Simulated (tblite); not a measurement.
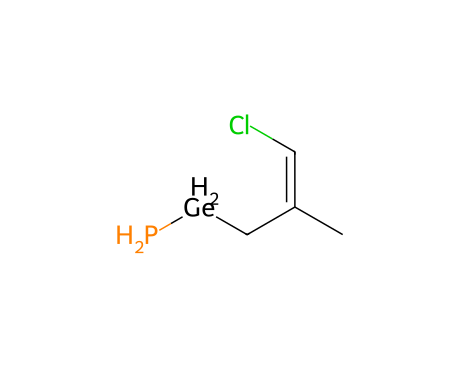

Source: calculation with tblite.

A structural formula.

Give its SMILES.

C/C(=C/Cl)[CH2][GeH2][PH2]

What is the molecular formula?

C4H10ClGeP.

An optimisation with GFN2-xTB gave a structure of which point group?

C1. Other conformers may differ.

Timing: the GFN2-xTB harmonic vibrations run behind this (17 atoms in its input) took 1.3 s (wall time) on one thread of Arm Neoverse N1, with a peak memory of 0.18 GiB. The host was shared with other jobs, which can slow a run.
